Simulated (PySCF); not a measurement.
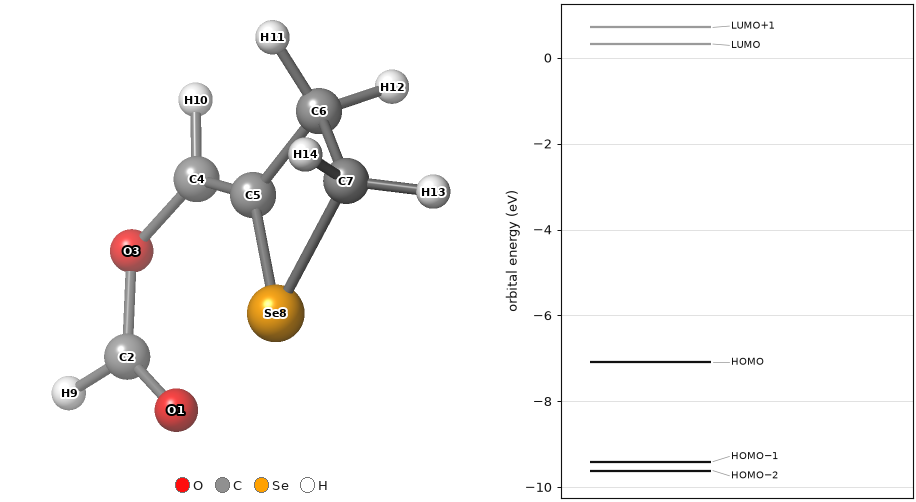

C₅H₆O₂Se, SMILES O=CO/C=C1/CC[Se]1. Kohn-Sham orbital energies near the frontier, CAM-B3LYP/def2-SVPD with PySCF 2.14.0, at a GFN2-xTB geometry (no frequency check), isolated molecule; empty levels in grey, levels within 0.03 eV side by side.

Where do the frontier orbitals lie?

Answer. HOMO at −7.09 eV, LUMO at 0.32 eV, 7.41 eV apart.

List the levels with the atoms that carry most of them (a dash for levels above zero or within 0.03 eV of another, where shares mean little).

Answer.
| orbital | energy (eV) | Löwdin shares |
| --- | --- | --- |
| LUMO+1 | 0.71 | – |
| LUMO | 0.32 | – |
| HOMO | −7.09 | Se8 51 %, C4 15 %, C5 14 % |
| HOMO−1 | −9.41 | Se8 34 %, C7 21 %, O1 21 % |
| HOMO−2 | −9.62 | C5 27 %, Se8 24 %, C4 16 % |

Note: the tight-binding geometry is rougher than a DFT one and adds to the error; spin-orbit coupling is left out, and with Se it can shift these levels and split any degenerate set; one conformer of a flexible molecule; empty levels above zero depend strongly on the basis.

Timing: a run of the TDDFT CAM-B3LYP/def2-SVPD calculation behind this (14 atoms in its input) took 76 s of wall time on one thread of Intel Xeon, with a peak memory of 1.2 GiB. The host was shared with other jobs.
